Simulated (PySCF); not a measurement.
# C₇H₁₄: runs on many settings, part 2 of 2

PySCF 2.14.0. Atoms count from 0. Earlier steps stand in the parts before.

## 4. Excited states and response: OPBE/def2-SVPD

Job settings and geometry (Å):

```
{"job": {"kind": "uv", "xc": "OPBE", "basis": "def2-SVPD", "nstates": 6, "ntriplets": 5, "tda": false, "scf": {"max_cycle": 2, "aux": "cc-pvdz-ri"}}, "charge": 0, "multiplicity": 1}
C      2.653388    -0.613106    -0.101276
C      1.211108    -1.024497     0.172573
C      0.226857     0.068239    -0.214910
C      0.199388     1.330680     0.666264
C     -1.331031     1.235045     0.736647
C     -1.260029    -0.175893     0.124517
C     -2.195574    -0.473323    -1.032272
H      3.340294    -1.405310     0.188397
H      2.905336     0.283703     0.460362
H      2.796100    -0.404946    -1.159572
H      1.095133    -1.253559     1.234827
H      0.976415    -1.932207    -0.389469
H      0.354900     0.317883    -1.270520
H      0.602285     2.238062     0.221404
H      0.674404     1.170196     1.632298
H     -1.770594     1.305611     1.729558
H     -1.829245     1.945508     0.079701
H     -1.364811    -0.950080     0.887925
H     -2.099865     0.284923    -1.806990
H     -1.964262    -1.443038    -1.469024
H     -3.229117    -0.486948    -0.690911
```

With the program's defaults for keys left out, this is: TDDFT OPBE/def2-SVPD, vertical, gas phase, core orbitals frozen in the response.

Log:

```text
final grid: 153664 points
cycle   1  E = -274.7856532804  dE =  3.097e-01  |g| = 5.740e-01  |ddm| = 7.678e+00
cycle   2  E = -274.6551731401  dE =  1.305e-01  |g| = 8.994e-01  |ddm| = 3.157e+00
SCF not converged, last energy = -274.6551731401
```

Run time: 6.8 s. Hardware: 1 thread of Intel Xeon 6975P-C, shared host; peak memory 0.67 GiB.

Diagnosis: The cap of 2 cycles ended the SCF at a gradient of 9.0e-01. Cure: raise the cap. Numbers printed on the way are no properties of the molecule.

## 5. Shielding tensors: LC-wPBE/IGLO-II

The job, as its differences from that of step 4:

```diff
@@ -1,2 +1,2 @@
-{"job": {"kind": "uv", "xc": "OPBE", "basis": "def2-SVPD", "nstates": 6, "ntriplets": 5, "tda": false, "scf": {"max_cycle": 2, "aux": "cc-pvdz-ri"}}, "charge": 0, "multiplicity": 1}
+{"job": {"kind": "nmr", "xc": "LC-wPBE", "basis": "IGLO-II", "pop": true}, "charge": 0, "multiplicity": 1}
 C      2.653388    -0.613106    -0.101276
```

With the program's defaults for keys left out, this is: GIAO LC-wPBE/IGLO-II NMR shielding, non-relativistic, gas phase.

Log:

```text
coarse grid: 16288 points
cycle   1  E = -275.0636165733  dE =  1.197e+00  |g| = 2.735e-01  |ddm| = 3.256e+00
cycle   2  E = -275.0835191742  dE = -1.990e-02  |g| = 1.029e-01  |ddm| = 3.192e-01
cycle   3  E = -275.0859607828  dE = -2.442e-03  |g| = 4.409e-02  |ddm| = 9.665e-02
cycle   4  E = -275.0864501443  dE = -4.894e-04  |g| = 3.731e-03  |ddm| = 3.937e-02
cycle   5  E = -275.0864547031  dE = -4.559e-06  |g| = 1.884e-03  |ddm| = 6.908e-03
final grid: 153664 points
cycle   6  E = -275.0622874064  dE = -1.643e-04  |g| = 6.392e-03  |ddm| = 2.447e-02
cycle   7  E = -275.0622920917  dE = -4.685e-06  |g| = 4.005e-03  |ddm| = 7.502e-03
cycle   8  E = -275.0622957599  dE = -3.668e-06  |g| = 4.951e-04  |ddm| = 3.218e-03
cycle   9  E = -275.0622958172  dE = -5.728e-08  |g| = 1.712e-04  |ddm| = 6.973e-04
cycle  10  E = -275.0622958244  dE = -7.221e-09  |g| = 4.194e-05  |ddm| = 1.810e-04
cycle  11  E = -275.0622958250  dE = -6.004e-10  |g| = 5.986e-06  |ddm| = 7.666e-05
converged SCF energy = -275.0622958250

GIAO shielding tensors (ppm)
atom      isotropic    diamagn.    paramagn.     s11        s22        s33       span
  0 C      180.421     240.891     -60.471    167.372    179.441    194.449     27.076
  1 C      160.950     240.068     -79.117    146.278    158.464    178.110     31.832
  2 C      150.254     243.770     -93.516    134.545    145.619    170.598     36.053
  3 C      170.559     247.386     -76.827    154.264    169.052    188.361     34.097
  4 C      169.318     249.007     -79.688    154.488    164.624    188.842     34.354
  5 C      158.188     245.365     -87.177    146.528    152.496    175.540     29.013
  6 C      170.725     240.094     -69.369    156.379    163.626    192.171     35.792
  7 H       31.235      28.794       2.441     26.343     28.310     39.052     12.709
  8 H       31.245      29.771       1.474     26.295     31.085     36.355     10.060
  9 H       31.567      29.682       1.885     26.933     29.720     38.048     11.115
 10 H       30.969      31.910      -0.942     26.365     31.088     35.453      9.089
 11 H       30.527      31.366      -0.839     25.436     30.336     35.811     10.375
 12 H       30.493      33.233      -2.740     27.371     31.152     32.956      5.585
 13 H       30.189      31.575      -1.387     26.214     27.882     36.470     10.256
 14 H       30.737      32.598      -1.861     26.957     29.876     35.379      8.421
 15 H       30.205      31.241      -1.035     26.484     27.244     36.889     10.405
 16 H       30.707      32.236      -1.528     27.353     29.027     35.741      8.388
 17 H       30.266      32.617      -2.351     27.260     30.019     33.519      6.259
 18 H       31.337      30.517       0.820     27.424     30.145     36.443      9.018
 19 H       31.025      29.929       1.095     26.312     29.161     37.602     11.290
 20 H       31.117      29.224       1.894     26.691     28.315     38.346     11.655
```

Run time: 41 s. Hardware: 1 thread of Intel Xeon 6975P-C, shared host; peak memory 1.1 GiB.

In short: δ C2 43.1, C5 35.2, C1 32.4, C4 24.1, H13 1.99, H15 1.97 ppm.

## 6. Ultraviolet spectrum: LDA/cc-pVDZ

The job, as its differences from that of step 5:

```diff
@@ -1,2 +1,2 @@
-{"job": {"kind": "nmr", "xc": "LC-wPBE", "basis": "IGLO-II", "pop": true}, "charge": 0, "multiplicity": 1}
+{"job": {"kind": "uv", "xc": "LDA", "basis": "cc-pVDZ", "nstates": 1, "ntriplets": 5, "tda": false}, "charge": 0, "multiplicity": 1}
 C      2.653388    -0.613106    -0.101276
```

Method: TDDFT LDA/cc-pVDZ, vertical, gas phase, core orbitals frozen in the response.

Log:

```text
coarse grid: 16288 points
cycle   1  E = -272.3674579456  dE =  4.900e-01  |g| = 7.247e-01  |ddm| = 8.494e+00
cycle   2  E = -272.1291751968  dE =  2.383e-01  |g| = 1.185e+00  |ddm| = 3.708e+00
cycle   3  E = -272.5196781921  dE = -3.905e-01  |g| = 8.897e-02  |ddm| = 2.228e+00
cycle   4  E = -272.5212617218  dE = -1.584e-03  |g| = 4.137e-02  |ddm| = 1.968e-01
cycle   5  E = -272.5216697982  dE = -4.081e-04  |g| = 7.413e-03  |ddm| = 7.325e-02
cycle   6  E = -272.5216834256  dE = -1.363e-05  |g| = 1.498e-03  |ddm| = 1.430e-02
cycle   7  E = -272.5216839666  dE = -5.410e-07  |g| = 5.291e-04  |ddm| = 3.325e-03
final grid: 153664 points
cycle   8  E = -272.5376730947  dE = -5.078e-05  |g| = 6.137e-03  |ddm| = 7.199e-02
cycle   9  E = -272.5376580789  dE =  1.502e-05  |g| = 9.612e-03  |ddm| = 2.777e-02
cycle  10  E = -272.5376828270  dE = -2.475e-05  |g| = 6.143e-04  |ddm| = 1.751e-02
cycle  11  E = -272.5376829103  dE = -8.326e-08  |g| = 2.391e-04  |ddm| = 1.256e-03
cycle  12  E = -272.5376829243  dE = -1.399e-08  |g| = 2.545e-05  |ddm| = 4.045e-04
cycle  13  E = -272.5376829245  dE = -1.850e-10  |g| = 5.727e-06  |ddm| = 5.865e-05
converged SCF energy = -272.5376829245

Static polarisability (au): isotropic 77.851, principal 69.295 76.530 87.727

Singlet excitations
state   eV       nm        f      main configurations
  1   7.6030    163.1   0.01899   H->L 0.99

Triplet excitations (Tamm-Dancoff, eV): 7.4908 7.5427 7.6508 7.7140 7.8432
```

Wall time 15 s (1 thread of Intel Xeon 6975P-C, shared host); peak memory 0.68 GiB.

This run: HOMO -6.63 eV, LUMO 0.92 eV; lowest singlet 7.60 eV.

## 7. Run by run: electronic excitations

Excitations and ground-state properties, with basis size and wall time:

| run | lowest singlet (eV) | brightest (eV) | f | gap (eV) | α (Å³) | μ (D) | functions | time |
| --- | --- | --- | --- | --- | --- | --- | --- | --- |
| PBE0/pcseg-1 | 8.41 | 10.15 | 0.091 | 9.66 | 11.18 | 0.14 | 168 | 37 s |
| LDA/cc-pVDZ | 7.60 | 7.60 | 0.019 | 7.55 | 11.54 | 0.13 | 168 | 15 s |

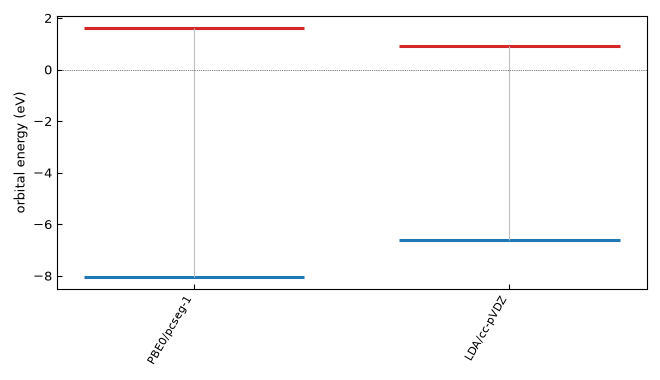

HOMO (blue) and LUMO (red) run by run.

## 8. Comparing the runs: NMR shifts

Shifts (ppm) of some atoms, chosen among heavy atoms and hydrogens apart, with basis size and wall time:

| run | C2 | C5 | C1 | C4 | C3 | H15 | H12 | functions | time |
| --- | --- | --- | --- | --- | --- | --- | --- | --- | --- |
| PBE/pcseg-1 | 51.4 | 42.9 | 38.5 | 28.8 | 26.9 | 2.14 | 1.52 | 168 | 50 s |
| LC-wPBE/IGLO-II | 43.1 | 35.2 | 32.4 | 24.1 | 22.8 | 1.97 | 1.68 | 238 | 41 s |

## 9. What came out

This closing draws on all 2 parts.

| quantity | value |
| --- | --- |
| lowest singlet (PBE0/pcseg-1) | 8.41 eV (147 nm), f = 0.026 |
| brightest single state of those computed | state 21, 10.15 eV, f = 0.091 |
| lowest triplet | 8.22 eV |
| potential on the surface of density 0.002 e/bohr³, 1st and 99th percentile | -0.14 V and 0.45 V |
| ¹³C shifts against TMS (PBE/pcseg-1) | 51.4, 42.9, 38.5, 28.8, 26.9, 25.6, 15.4 ppm |
| ¹H shifts against TMS (PBE/pcseg-1, means over atoms taken as alike) | 2.14, 2.14, 1.87, 1.79, 1.52, 1.47, 1.42, 1.20, 1.16, 0.92 ppm |
| range of the lowest singlet | 7.60 to 8.41 eV |
| range of the shift of C2 | 43.1 to 51.4 ppm |
| property runs in this session | 5, of which 1 failed and 0 gave unsound results |

Single values in the summary come from the first sound run of each kind (PBE0/pcseg-1; PBE/pcseg-1), which need not be the best level. The lowest singlet, at 8.41 eV, is HOMO→LUMO 0.97 and is weak; of the 25 states computed, the strongest absorption comes from states 21 to 23 together at 10.15 eV. The lowest triplet lies 0.19 eV below the lowest singlet (triplets in Tamm-Dancoff, singlets in full TDDFT). At PBE0/pcseg-1, states above −ε(HOMO) (8.04 eV) lie where TDDFT describes them poorly and they hang on the basis; all those computed, the lowest too, are among them. The basis of PBE0/pcseg-1 has no diffuse functions, so Rydberg states are missing and the high states are unreliable. The lowest singlet runs from 7.60 eV (LDA/cc-pVDZ) to 8.41 eV (PBE0/pcseg-1), while the orbital gap spans 7.55 to 9.66 eV. The lowest state need not be the same one in every run. The runs solved for a few states only, so the brightest column depends on that window. In ppm, C2 moves most: its shift spreads over 8.3 ppm, from 43.1 (LC-wPBE/IGLO-II) to 51.4 (PBE/pcseg-1).
